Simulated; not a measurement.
**WH$_{2}$Cl$_{4}$O: molecular dynamics (part 1 of 5)**

System: WH$_{2}$Cl$_{4}$O.
Method: RKS B3LYP-D4/def2-SVP.

It belongs to a series of runs on one base structure; here: dynamics from the start.

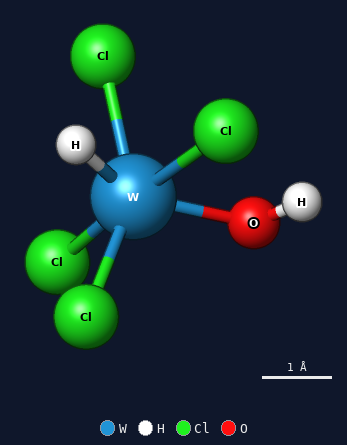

**Figure 1.** The structure as given in the input (ball-and-stick view, seen at a tilt). Sticks mark near contacts.

The input
```yaml
crystal:
  periodic: [false, false, false]
  atoms:
    - { symbol: W, position_ang: [0.047261, -0.214902, -0.133443] }
    - { symbol: H, position_ang: [0.004161, 0.604281, 1.320143] }
    - { symbol: Cl, position_ang: [2.219854, -0.364785, 0.586804] }
    - { symbol: Cl, position_ang: [0.133539, 2.242907, -0.265562] }
    - { symbol: Cl, position_ang: [-2.189538, -0.220442, 0.374568] }
    - { symbol: Cl, position_ang: [-0.025325, -2.526989, -0.196149] }
    - { symbol: O, position_ang: [0.147145, 0.164999, -1.955819] }
    - { symbol: H, position_ang: [0.190703, 1.107331, -2.227642] }
basis:
  gaussian: { orbitals: def2-SVP }
hamiltonian:
  xc: b3lyp
  dispersion: d4
md:
  timestep: 0.5
  n_steps: 150
  ensemble: nve
  temperature: 700.0
  initial_velocities: maxwell_boltzmann
  seed: 896147
  masses: [{ species: H, mass: 2.014 }]
```

Hardware: 2 threads of Arm Neoverse V1, 24 GiB of memory available, shared host.

Command:
```bash
dft run input.yaml --threads 2 --pin off --max-ram 3072MiB --backend cpu --events-out ev --progress --plain --runs-dir out
```

The program's output
```
Engine: dft, aarch64-unknown-linux-gnu
Functional definition: B3LYP
  parameter a0 = 0.2
  parameter ax = 0.72
  parameter ac = 0.81
  exchange = (1 - a0 - ax)*slater_x + ax*b88_x + a0*exact_x
  correlation = (1 - ac)*vwn_rpa_c + ac*lyp_c
1288 factors; integrals over basis functions are off by at most 2.0e-4 eV
mean field evaluation 1: about -53977.2327 eV, gradient 6.3e1 eV
mean field evaluation 2: about -53808.2997 eV, gradient 2.6e2 eV
mean field evaluation 4: about -53984.7746 eV, gradient 1.7e1 eV
mean field evaluation 8: about -53985.5291 eV, gradient 6.0e-1 eV
mean field evaluation 16: about -53985.6059 eV, gradient 4.7e-4 eV
mean field -53985.60594361 eV, -1983.9344256698 hartree, gradient 2.6e-5 eV, S^2 0.000000; 0 other end points of the search recorded, 0 dependent functions left out
the calculation of the forces begins
reference -53985.60626645 eV, -1983.9344375337 hartree; 46, 46 occupied and 82, 82 virtual orbitals, 1288 factors
md step     0: t =     0.00 fs  T =   700.0 K  F+E_penalty+E_count = -53986.22038716 eV  E_kin = 0.542892 eV  conserved = -53985.67749517 eV  (33 SCF iters)
these checks for a lower state are left out or cut short: starts, cluster_reference, orbital_swaps, neighbouring_geometries, increment
1288 factors; integrals over basis functions are off by at most 2.0e-4 eV
mean field -53985.60378958 eV, -1983.9343465104 hartree, gradient 2.7e-5 eV, S^2 0.000000; 0 other end points of the search recorded, 0 dependent functions left out
the calculation of the forces begins
reference -53985.60411243 eV, -1983.9343583750 hartree; 46, 46 occupied and 82, 82 virtual orbitals, 1288 factors
md step     1: t =     0.50 fs  T =   697.4 K  F+E_penalty+E_count = -53986.21831883 eV  E_kin = 0.540873 eV  conserved = -53985.67744550 eV  (36 SCF iters, 11 dispersion substeps)
[... from here on the SCF iterations and repeated set-up lines of each step are left out, up to the last step ...]
md step     2: t =     1.00 fs  T =   690.3 K  F+E_penalty+E_count = -53986.21273256 eV  E_kin = 0.535364 eV  conserved = -53985.67736902 eV  (37 SCF iters, 11 dispersion substeps)
md step     3: t =     1.50 fs  T =   680.1 K  F+E_penalty+E_count = -53986.20470837 eV  E_kin = 0.527422 eV  conserved = -53985.67728650 eV  (37 SCF iters, 11 dispersion substeps)
md step     4: t =     2.00 fs  T =   668.2 K  F+E_penalty+E_count = -53986.19543867 eV  E_kin = 0.518216 eV  conserved = -53985.67722226 eV  (37 SCF iters, 11 dispersion substeps)
md step     5: t =     2.50 fs  T =   655.9 K  F+E_penalty+E_count = -53986.18586549 eV  E_kin = 0.508670 eV  conserved = -53985.67719511 eV  (37 SCF iters, 11 dispersion substeps)
md step     6: t =     3.00 fs  T =   643.6 K  F+E_penalty+E_count = -53986.17639967 eV  E_kin = 0.499189 eV  conserved = -53985.67721058 eV  (37 SCF iters, 11 dispersion substeps)
md step     7: t =     3.50 fs  T =   631.3 K  F+E_penalty+E_count = -53986.16683495 eV  E_kin = 0.489576 eV  conserved = -53985.67725885 eV  (37 SCF iters, 11 dispersion substeps)
md step     8: t =     4.00 fs  T =   617.8 K  F+E_penalty+E_count = -53986.15648794 eV  E_kin = 0.479168 eV  conserved = -53985.67731953 eV  (37 SCF iters, 11 dispersion substeps)
md step     9: t =     4.50 fs  T =   602.3 K  F+E_penalty+E_count = -53986.14449668 eV  E_kin = 0.467126 eV  conserved = -53985.67737033 eV  (37 SCF iters, 11 dispersion substeps)
md step    10: t =     5.00 fs  T =   583.8 K  F+E_penalty+E_count = -53986.13015134 eV  E_kin = 0.452756 eV  conserved = -53985.67739491 eV  (37 SCF iters, 11 dispersion substeps)
md step    11: t =     5.50 fs  T =   561.9 K  F+E_penalty+E_count = -53986.11313971 eV  E_kin = 0.435753 eV  conserved = -53985.67738712 eV  (37 SCF iters, 11 dispersion substeps)
md step    12: t =     6.00 fs  T =   536.8 K  F+E_penalty+E_count = -53986.09364442 eV  E_kin = 0.416295 eV  conserved = -53985.67734948 eV  (37 SCF iters, 11 dispersion substeps)
md step    13: t =     6.50 fs  T =   509.3 K  F+E_penalty+E_count = -53986.07230056 eV  E_kin = 0.395009 eV  conserved = -53985.67729178 eV  (37 SCF iters, 11 dispersion substeps)
md step    14: t =     7.00 fs  T =   480.7 K  F+E_penalty+E_count = -53986.05005342 eV  E_kin = 0.372828 eV  conserved = -53985.67722561 eV  (36 SCF iters, 11 dispersion substeps)
md step    15: t =     7.50 fs  T =   452.3 K  F+E_penalty+E_count = -53986.02797908 eV  E_kin = 0.350817 eV  conserved = -53985.67716182 eV  (37 SCF iters, 11 dispersion substeps)
md step    16: t =     8.00 fs  T =   425.5 K  F+E_penalty+E_count = -53986.00711048 eV  E_kin = 0.330001 eV  conserved = -53985.67710922 eV  (37 SCF iters, 11 dispersion substeps)
md step    17: t =     8.50 fs  T =   401.3 K  F+E_penalty+E_count = -53985.98829556 eV  E_kin = 0.311221 eV  conserved = -53985.67707435 eV  (34 SCF iters, 11 dispersion substeps)
md step    18: t =     9.00 fs  T =   380.4 K  F+E_penalty+E_count = -53985.97209591 eV  E_kin = 0.295035 eV  conserved = -53985.67706088 eV  (37 SCF iters, 11 dispersion substeps)
md step    19: t =     9.50 fs  T =   363.2 K  F+E_penalty+E_count = -53985.95872823 eV  E_kin = 0.281659 eV  conserved = -53985.67706964 eV  (37 SCF iters, 11 dispersion substeps)
md step    20: t =    10.00 fs  T =   349.4 K  F+E_penalty+E_count = -53985.94804707 eV  E_kin = 0.270947 eV  conserved = -53985.67709972 eV  (36 SCF iters, 11 dispersion substeps)
md step    21: t =    10.50 fs  T =   338.4 K  F+E_penalty+E_count = -53985.93956636 eV  E_kin = 0.262419 eV  conserved = -53985.67714731 eV  (36 SCF iters, 11 dispersion substeps)
md step    22: t =    11.00 fs  T =   329.2 K  F+E_penalty+E_count = -53985.93252656 eV  E_kin = 0.255321 eV  conserved = -53985.67720544 eV  (36 SCF iters, 11 dispersion substeps)
md step    23: t =    11.50 fs  T =   320.7 K  F+E_penalty+E_count = -53985.92601171 eV  E_kin = 0.248748 eV  conserved = -53985.67726364 eV  (36 SCF iters, 11 dispersion substeps)
md step    24: t =    12.00 fs  T =   311.8 K  F+E_penalty+E_count = -53985.91911938 eV  E_kin = 0.241810 eV  conserved = -53985.67730924 eV  (37 SCF iters, 11 dispersion substeps)
md step    25: t =    12.50 fs  T =   301.5 K  F+E_penalty+E_count = -53985.91116856 eV  E_kin = 0.233841 eV  conserved = -53985.67732796 eV  (37 SCF iters, 11 dispersion substeps)
md step    26: t =    13.00 fs  T =   289.6 K  F+E_penalty+E_count = -53985.90191573 eV  E_kin = 0.224607 eV  conserved = -53985.67730872 eV  (37 SCF iters, 11 dispersion substeps)
md step    27: t =    13.50 fs  T =   276.5 K  F+E_penalty+E_count = -53985.89171449 eV  E_kin = 0.214465 eV  conserved = -53985.67724921 eV  (37 SCF iters, 11 dispersion substeps)
md step    28: t =    14.00 fs  T =   263.5 K  F+E_penalty+E_count = -53985.88153964 eV  E_kin = 0.204380 eV  conserved = -53985.67715978 eV  (37 SCF iters, 11 dispersion substeps)
md step    29: t =    14.50 fs  T =   252.4 K  F+E_penalty+E_count = -53985.87281429 eV  E_kin = 0.195750 eV  conserved = -53985.67706402 eV  (37 SCF iters, 11 dispersion substeps)
md step    30: t =    15.00 fs  T =   245.0 K  F+E_penalty+E_count = -53985.86703793 eV  E_kin = 0.190045 eV  conserved = -53985.67699305 eV  (39 SCF iters, 11 dispersion substeps)
md step    31: t =    15.50 fs  T =   242.8 K  F+E_penalty+E_count = -53985.86530957 eV  E_kin = 0.188336 eV  conserved = -53985.67697388 eV  (38 SCF iters, 11 dispersion substeps)
md step    32: t =    16.00 fs  T =   246.1 K  F+E_penalty+E_count = -53985.86792037 eV  E_kin = 0.190903 eV  conserved = -53985.67701729 eV  (38 SCF iters, 11 dispersion substeps)
md step    33: t =    16.50 fs  T =   254.1 K  F+E_penalty+E_count = -53985.87419332 eV  E_kin = 0.197081 eV  conserved = -53985.67711252 eV  (39 SCF iters, 11 dispersion substeps)
md step    34: t =    17.00 fs  T =   264.9 K  F+E_penalty+E_count = -53985.88264972 eV  E_kin = 0.205418 eV  conserved = -53985.67723181 eV  (37 SCF iters, 11 dispersion substeps)
md step    35: t =    17.50 fs  T =   276.1 K  F+E_penalty+E_count = -53985.89143596 eV  E_kin = 0.214094 eV  conserved = -53985.67734215 eV  (37 SCF iters, 11 dispersion substeps)
md step    36: t =    18.00 fs  T =   285.5 K  F+E_penalty+E_count = -53985.89883522 eV  E_kin = 0.221418 eV  conserved = -53985.67741688 eV  (34 SCF iters, 11 dispersion substeps)
md step    37: t =    18.50 fs  T =   291.7 K  F+E_penalty+E_count = -53985.90368084 eV  E_kin = 0.226237 eV  conserved = -53985.67744344 eV  (37 SCF iters, 11 dispersion substeps)
md step    38: t =    19.00 fs  T =   294.2 K  F+E_penalty+E_count = -53985.90555876 eV  E_kin = 0.228135 eV  conserved = -53985.67742354 eV  (37 SCF iters, 11 dispersion substeps)
md step    39: t =    19.50 fs  T =   293.2 K  F+E_penalty+E_count = -53985.90478979 eV  E_kin = 0.227421 eV  conserved = -53985.67736871 eV  (37 SCF iters, 11 dispersion substeps)
md step    40: t =    20.00 fs  T =   290.1 K  F+E_penalty+E_count = -53985.90225347 eV  E_kin = 0.224958 eV  conserved = -53985.67729535 eV  (37 SCF iters, 11 dispersion substeps)
md step    41: t =    20.50 fs  T =   286.1 K  F+E_penalty+E_count = -53985.89913515 eV  E_kin = 0.221916 eV  conserved = -53985.67721933 eV  (37 SCF iters, 11 dispersion substeps)
md step    42: t =    21.00 fs  T =   283.0 K  F+E_penalty+E_count = -53985.89666997 eV  E_kin = 0.219516 eV  conserved = -53985.67715399 eV  (37 SCF iters, 11 dispersion substeps)
md step    43: t =    21.50 fs  T =   282.1 K  F+E_penalty+E_count = -53985.89592407 eV  E_kin = 0.218815 eV  conserved = -53985.67710904 eV  (36 SCF iters, 11 dispersion substeps)
md step    44: t =    22.00 fs  T =   284.4 K  F+E_penalty+E_count = -53985.89763229 eV  E_kin = 0.220542 eV  conserved = -53985.67709065 eV  (36 SCF iters, 11 dispersion substeps)
md step    45: t =    22.50 fs  T =   290.1 K  F+E_penalty+E_count = -53985.90209490 eV  E_kin = 0.224993 eV  conserved = -53985.67710142 eV  (37 SCF iters, 11 dispersion substeps)
md step    46: t =    23.00 fs  T =   299.1 K  F+E_penalty+E_count = -53985.90913259 eV  E_kin = 0.231992 eV  conserved = -53985.67714054 eV  (37 SCF iters, 11 dispersion substeps)
md step    47: t =    23.50 fs  T =   310.6 K  F+E_penalty+E_count = -53985.91809939 eV  E_kin = 0.240896 eV  conserved = -53985.67720323 eV  (37 SCF iters, 11 dispersion substeps)
md step    48: t =    24.00 fs  T =   323.2 K  F+E_penalty+E_count = -53985.92795990 eV  E_kin = 0.250679 eV  conserved = -53985.67728101 eV  (37 SCF iters, 11 dispersion substeps)
md step    49: t =    24.50 fs  T =   335.3 K  F+E_penalty+E_count = -53985.93743445 eV  E_kin = 0.260074 eV  conserved = -53985.67736022 eV  (37 SCF iters, 11 dispersion substeps)
md step    50: t =    25.00 fs  T =   345.3 K  F+E_penalty+E_count = -53985.94521730 eV  E_kin = 0.267793 eV  conserved = -53985.67742383 eV  (37 SCF iters, 11 dispersion substeps)
md step    51: t =    25.50 fs  T =   351.7 K  F+E_penalty+E_count = -53985.95024774 eV  E_kin = 0.272794 eV  conserved = -53985.67745399 eV  (37 SCF iters, 11 dispersion substeps)
md step    52: t =    26.00 fs  T =   354.0 K  F+E_penalty+E_count = -53985.95198860 eV  E_kin = 0.274552 eV  conserved = -53985.67743672 eV  (37 SCF iters, 11 dispersion substeps)
md step    53: t =    26.50 fs  T =   352.3 K  F+E_penalty+E_count = -53985.95063311 eV  E_kin = 0.273263 eV  conserved = -53985.67736976 eV  (37 SCF iters, 11 dispersion substeps)
md step    54: t =    27.00 fs  T =   348.0 K  F+E_penalty+E_count = -53985.94713773 eV  E_kin = 0.269871 eV  conserved = -53985.67726668 eV  (37 SCF iters, 11 dispersion substeps)
md step    55: t =    27.50 fs  T =   342.8 K  F+E_penalty+E_count = -53985.94301212 eV  E_kin = 0.265855 eV  conserved = -53985.67715667 eV  (34 SCF iters, 11 dispersion substeps)
md step    56: t =    28.00 fs  T =   338.9 K  F+E_penalty+E_count = -53985.93987719 eV  E_kin = 0.262801 eV  conserved = -53985.67707587 eV  (37 SCF iters, 11 dispersion substeps)
md step    57: t =    28.50 fs  T =   337.7 K  F+E_penalty+E_count = -53985.93892387 eV  E_kin = 0.261871 eV  conserved = -53985.67705298 eV  (37 SCF iters, 11 dispersion substeps)
md step    58: t =    29.00 fs  T =   339.6 K  F+E_penalty+E_count = -53985.94048831 eV  E_kin = 0.263393 eV  conserved = -53985.67709537 eV  (37 SCF iters, 11 dispersion substeps)
md step    59: t =    29.50 fs  T =   343.9 K  F+E_penalty+E_count = -53985.94393921 eV  E_kin = 0.266753 eV  conserved = -53985.67718608 eV  (36 SCF iters, 11 dispersion substeps)
md step    60: t =    30.00 fs  T =   349.0 K  F+E_penalty+E_count = -53985.94792983 eV  E_kin = 0.270638 eV  conserved = -53985.67729187 eV  (36 SCF iters, 11 dispersion substeps)
md step    61: t =    30.50 fs  T =   352.7 K  F+E_penalty+E_count = -53985.95089610 eV  E_kin = 0.273519 eV  conserved = -53985.67737723 eV  (36 SCF iters, 11 dispersion substeps)
md step    62: t =    31.00 fs  T =   353.5 K  F+E_penalty+E_count = -53985.95158526 eV  E_kin = 0.274167 eV  conserved = -53985.67741873 eV  (36 SCF iters, 11 dispersion substeps)
md step    63: t =    31.50 fs  T =   350.7 K  F+E_penalty+E_count = -53985.94941608 eV  E_kin = 0.272006 eV  conserved = -53985.67740967 eV  (36 SCF iters, 11 dispersion substeps)
md step    64: t =    32.00 fs  T =   344.6 K  F+E_penalty+E_count = -53985.94458725 eV  E_kin = 0.267229 eV  conserved = -53985.67735821 eV  (36 SCF iters, 11 dispersion substeps)
md step    65: t =    32.50 fs  T =   336.1 K  F+E_penalty+E_count = -53985.93795774 eV  E_kin = 0.260677 eV  conserved = -53985.67728089 eV  (36 SCF iters, 11 dispersion substeps)
md step    66: t =    33.00 fs  T =   327.0 K  F+E_penalty+E_count = -53985.93078977 eV  E_kin = 0.253593 eV  conserved = -53985.67719682 eV  (36 SCF iters, 11 dispersion substeps)
md step    67: t =    33.50 fs  T =   318.9 K  F+E_penalty+E_count = -53985.92444864 eV  E_kin = 0.247325 eV  conserved = -53985.67712321 eV  (36 SCF iters, 11 dispersion substeps)
md step    68: t =    34.00 fs  T =   313.4 K  F+E_penalty+E_count = -53985.92012958 eV  E_kin = 0.243057 eV  conserved = -53985.67707286 eV  (37 SCF iters, 11 dispersion substeps)
md step    69: t =    34.50 fs  T =   311.5 K  F+E_penalty+E_count = -53985.91864969 eV  E_kin = 0.241596 eV  conserved = -53985.67705379 eV  (36 SCF iters, 11 dispersion substeps)
md step    70: t =    35.00 fs  T =   313.6 K  F+E_penalty+E_count = -53985.92031659 eV  E_kin = 0.243247 eV  conserved = -53985.67706918 eV  (36 SCF iters, 11 dispersion substeps)
md step    71: t =    35.50 fs  T =   319.5 K  F+E_penalty+E_count = -53985.92487627 eV  E_kin = 0.247759 eV  conserved = -53985.67711760 eV  (36 SCF iters, 11 dispersion substeps)
md step    72: t =    36.00 fs  T =   328.0 K  F+E_penalty+E_count = -53985.93154043 eV  E_kin = 0.254348 eV  conserved = -53985.67719273 eV  (36 SCF iters, 11 dispersion substeps)
md step    73: t =    36.50 fs  T =   337.6 K  F+E_penalty+E_count = -53985.93909641 eV  E_kin = 0.261814 eV  conserved = -53985.67728248 eV  (36 SCF iters, 11 dispersion substeps)
md step    74: t =    37.00 fs  T =   346.5 K  F+E_penalty+E_count = -53985.94610489 eV  E_kin = 0.268735 eV  conserved = -53985.67736956 eV  (34 SCF iters, 11 dispersion substeps)
md step    75: t =    37.50 fs  T =   353.0 K  F+E_penalty+E_count = -53985.95117843 eV  E_kin = 0.273745 eV  conserved = -53985.67743344 eV  (36 SCF iters, 11 dispersion substeps)
md step    76: t =    38.00 fs  T =   355.7 K  F+E_penalty+E_count = -53985.95330957 eV  E_kin = 0.275856 eV  conserved = -53985.67745366 eV  (36 SCF iters, 11 dispersion substeps)
md step    77: t =    38.50 fs  T =   354.3 K  F+E_penalty+E_count = -53985.95218313 eV  E_kin = 0.274765 eV  conserved = -53985.67741793 eV  (36 SCF iters, 11 dispersion substeps)
md step    78: t =    39.00 fs  T =   349.5 K  F+E_penalty+E_count = -53985.94836238 eV  E_kin = 0.271034 eV  conserved = -53985.67732847 eV  (36 SCF iters, 11 dispersion substeps)
md step    79: t =    39.50 fs  T =   343.0 K  F+E_penalty+E_count = -53985.94323909 eV  E_kin = 0.266032 eV  conserved = -53985.67720731 eV  (37 SCF iters, 11 dispersion substeps)
md step    80: t =    40.00 fs  T =   337.3 K  F+E_penalty+E_count = -53985.93868405 eV  E_kin = 0.261591 eV  conserved = -53985.67709259 eV  (36 SCF iters, 11 dispersion substeps)
md step    81: t =    40.50 fs  T =   334.5 K  F+E_penalty+E_count = -53985.93646043 eV  E_kin = 0.259435 eV  conserved = -53985.67702518 eV  (36 SCF iters, 11 dispersion substeps)
md step    82: t =    41.00 fs  T =   336.0 K  F+E_penalty+E_count = -53985.93760278 eV  E_kin = 0.260572 eV  conserved = -53985.67703041 eV  (37 SCF iters, 11 dispersion substeps)
md step    83: t =    41.50 fs  T =   341.6 K  F+E_penalty+E_count = -53985.94203044 eV  E_kin = 0.264924 eV  conserved = -53985.67710635 eV  (37 SCF iters, 11 dispersion substeps)
md step    84: t =    42.00 fs  T =   349.9 K  F+E_penalty+E_count = -53985.94857650 eV  E_kin = 0.271352 eV  conserved = -53985.67722414 eV  (37 SCF iters, 11 dispersion substeps)
md step    85: t =    42.50 fs  T =   358.6 K  F+E_penalty+E_count = -53985.95542019 eV  E_kin = 0.278077 eV  conserved = -53985.67734277 eV  (36 SCF iters, 11 dispersion substeps)
md step    86: t =    43.00 fs  T =   365.3 K  F+E_penalty+E_count = -53985.96071444 eV  E_kin = 0.283289 eV  conserved = -53985.67742579 eV  (36 SCF iters, 11 dispersion substeps)
md step    87: t =    43.50 fs  T =   368.4 K  F+E_penalty+E_count = -53985.96314681 eV  E_kin = 0.285693 eV  conserved = -53985.67745404 eV  (37 SCF iters, 11 dispersion substeps)
md step    88: t =    44.00 fs  T =   367.2 K  F+E_penalty+E_count = -53985.96224681 eV  E_kin = 0.284819 eV  conserved = -53985.67742764 eV  (36 SCF iters, 11 dispersion substeps)
md step    89: t =    44.50 fs  T =   362.4 K  F+E_penalty+E_count = -53985.95839922 eV  E_kin = 0.281039 eV  conserved = -53985.67736070 eV  (37 SCF iters, 11 dispersion substeps)
md step    90: t =    45.00 fs  T =   355.0 K  F+E_penalty+E_count = -53985.95263594 eV  E_kin = 0.275362 eV  conserved = -53985.67727368 eV  (37 SCF iters, 11 dispersion substeps)
md step    91: t =    45.50 fs  T =   347.0 K  F+E_penalty+E_count = -53985.94632056 eV  E_kin = 0.269134 eV  conserved = -53985.67718653 eV  (37 SCF iters, 11 dispersion substeps)
md step    92: t =    46.00 fs  T =   340.0 K  F+E_penalty+E_count = -53985.94082832 eV  E_kin = 0.263712 eV  conserved = -53985.67711600 eV  (37 SCF iters, 11 dispersion substeps)
md step    93: t =    46.50 fs  T =   335.5 K  F+E_penalty+E_count = -53985.93728021 eV  E_kin = 0.260207 eV  conserved = -53985.67707337 eV  (35 SCF iters, 11 dispersion substeps)
md step    94: t =    47.00 fs  T =   334.3 K  F+E_penalty+E_count = -53985.93635946 eV  E_kin = 0.259295 eV  conserved = -53985.67706427 eV  (36 SCF iters, 11 dispersion substeps)
```
